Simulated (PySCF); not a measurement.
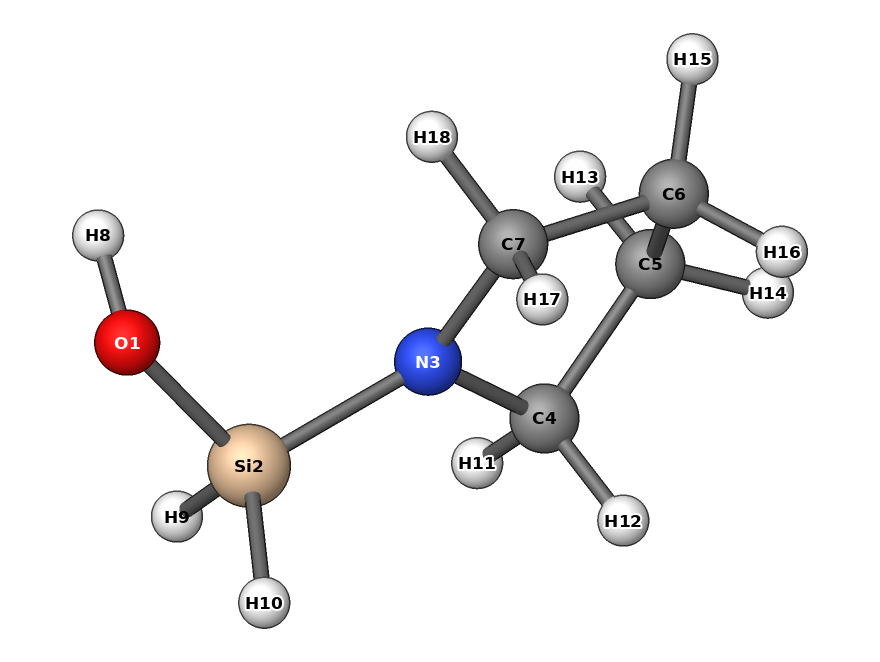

The questions are on isotropic NMR shieldings of the C atoms. Geometry: an end point of a reaction path computed with GFN2-xTB. Properties computed with GIAO PBE0/pcSseg-1 NMR shielding, non-relativistic, gas phase (PySCF 2.14.0).

Q: Which C atom is the most shielded (lowest chemical shift)?

A: C6 (158.8 ppm).

Q: Which C atom is the least shielded (highest chemical shift)?

A: C4 (137.6 ppm).

Q: How wide is the range of C shifts?

A: 21.2 ppm.

List the isotropic NMR shieldings of the C atoms.

```json
{"atom": "C4", "σ (ppm)": "137.6"}
{"atom": "C5", "σ (ppm)": "155.6"}
{"atom": "C6", "σ (ppm)": "158.8"}
{"atom": "C7", "σ (ppm)": "139.5"}
```

The PBE0/pcSseg-1 NMR shielding run behind this (18 atoms in its input) needed 25 s on one thread of Intel Xeon Platinum 8488C, with a peak memory of 0.82 GiB. The host was shared with other jobs.
